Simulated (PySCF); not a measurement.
**C$_{4}$H$_{12}$N$_{2}$Si (SMILES CC/C(C)=N\N[SiH3]): density, localisation and related maps**

Input

```
{"job": {"kind": "nmr", "xc": "PBE0", "basis": "pcSseg-1"}, "charge": 0, "multiplicity": 1}
C     -1.652707     1.346574     0.736678
C     -1.249596     0.720345    -0.601164
C     -0.538629    -0.600333    -0.396485
C     -1.375831    -1.836492    -0.509866
N      0.689058    -0.760933    -0.118831
N      1.550512     0.265909     0.028031
Si     3.216721    -0.053312     0.367168
H     -0.782617     1.491705     1.374199
H     -2.131668     2.310953     0.577443
H     -2.349981     0.696950     1.260922
H     -0.604167     1.414654    -1.149589
H     -2.142430     0.552022    -1.205679
H     -2.204147    -1.796014     0.196864
H     -0.769423    -2.712539    -0.302173
H     -1.792636    -1.918641    -1.513651
H      1.189635     1.203043    -0.125685
H      3.321440    -0.784896     1.629423
H      3.785712     1.292807     0.461317
H      3.830952    -0.822552    -0.716384
```

Run with:

```sh
OMP_NUM_THREADS=1 python probes_run.py task.json out
```

Geometry: GFN2-xTB.

These are results of PBE0/pcSseg-1, SCF density, gas phase, non-relativistic in PySCF 2.14.0, not measurements.

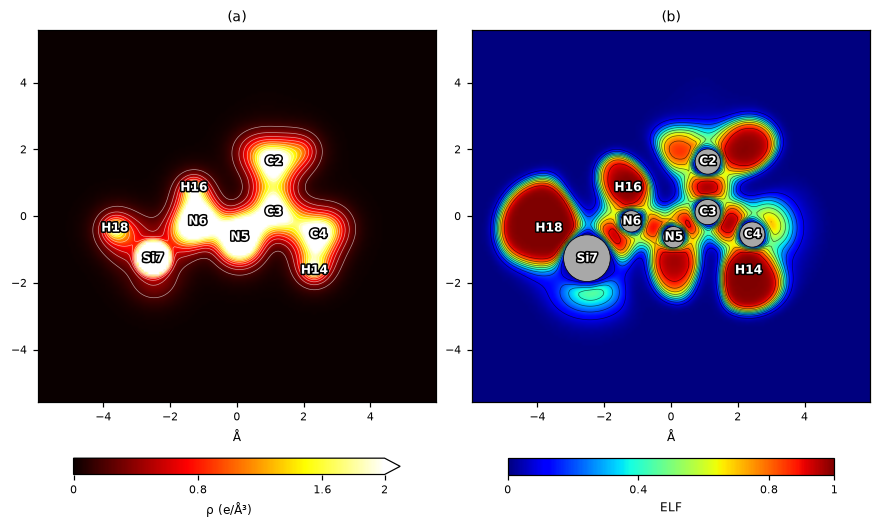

Figure 1. (a) electron density; (b) ELF on the plane of atoms C3, N5 and N6. Grey discs cover the atomic cores in the ELF map.

What do the fields say about this system?

Answer. Atoms in the plane: C, N, Si and H. C–N (1.27 Å): ρ is about 2.8 e/Å³ halfway; the ELF peaks at about 0.90 between the atoms; a short, multiple covalent bond. N–N (1.35 Å): the density is about 2.4 e/Å³ at the midpoint; the ELF peaks at about 0.90 between the atoms (a covalent bond). C–C (1.50 Å): the density is about 1.7 e/Å³ at the midpoint; the ELF peaks at about 0.95 between the atoms, as expected for a covalent bond. Si–N (1.73 Å): the density is about 1.1 e/Å³ at the midpoint; the ELF peaks at about 0.95 between the atoms: a shared but strongly polarised pair. N–H (1.02 Å): the density is about 2.8 e/Å³ at the midpoint; the ELF climbs to about 1 towards the hydrogen, as it does in any bond to H; a covalent bond by its length. The ELF also peaks beside N5, away from the bonds: lone-pair regions.

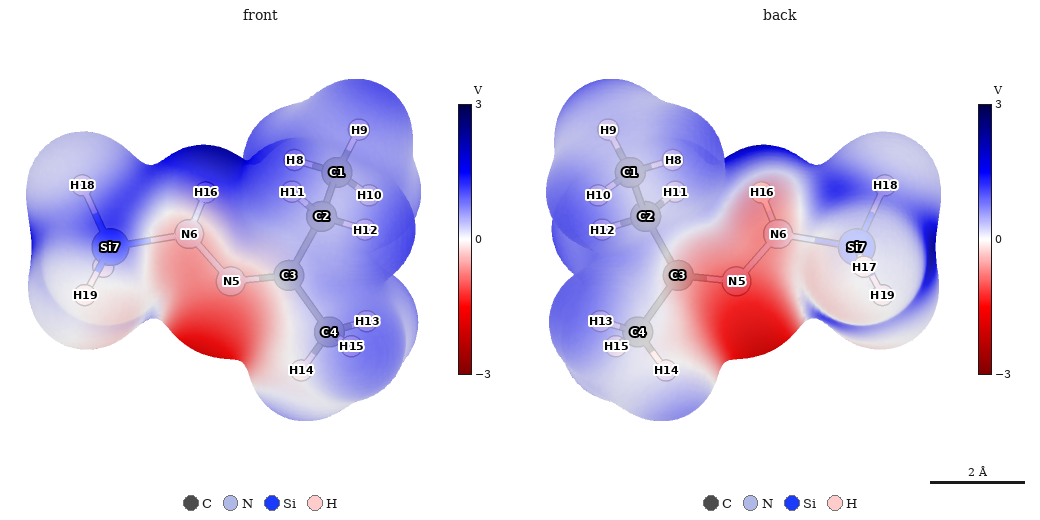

Figure 2. The electrostatic potential painted on the density surface at 0.004 e/bohr³, seen from the front and from behind; red is negative and blue positive.

Which sites attract a positive test charge, and which a negative one?

Answer. A positive charge is drawn to the negative regions and a negative charge to the positive ones. The most negative region (about −1.9 V, or −44 kcal/mol for a unit charge) lies over N5, the most positive (about +2.2 V, or +51 kcal/mol for a unit charge) over Si7 and H16. N5 is a likely acceptor of a hydrogen bond.

The PBE0/pcSseg-1 NMR shielding run behind this (19 atoms in its input) took 97 s on one thread (processor not recorded).
